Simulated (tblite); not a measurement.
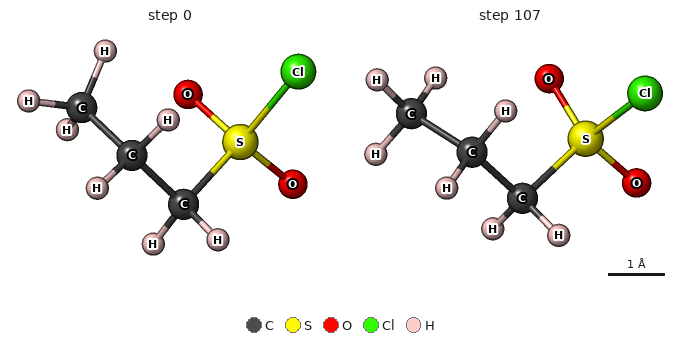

The structure of C₃H₇ClO₂S before (left) and after (right) a relaxation, at one scale.

The picture is a ball-and-stick view, seen at a tilt.

Theory: tblite 0.8.0, GFN2-xTB geometry optimisation, gas phase. 

Q: What changed between the two?

A: An H atom moves most after the best rigid fit: 0.90 Å. Largest moves by element: H 0.90 Å, O 0.49 Å, Cl 0.48 Å, C 0.22 Å, S 0.12 Å. Among the contacts that change: O–S 1.515 → 1.427 Å, C–H 1.116 → 1.087 Å, Cl–S 2.068 → 2.042 Å, C–C 1.500 → 1.524 Å. Among the angles between lasting bonds that change: C–S–Cl 110.7° → 101.1°, O–S–O 111.1° → 118.5°, S–C–H 111.2° → 103.9°. Groups turn about C–C by about 40°. After 107 geometry steps the energy has fallen by 19.5 kcal/mol.

The GFN2-xTB geometry optimisation behind this (14 atoms in its input) took 0.55 s on one thread of Arm Neoverse V2, with a peak memory of 0.18 GiB. The host was shared with other jobs.
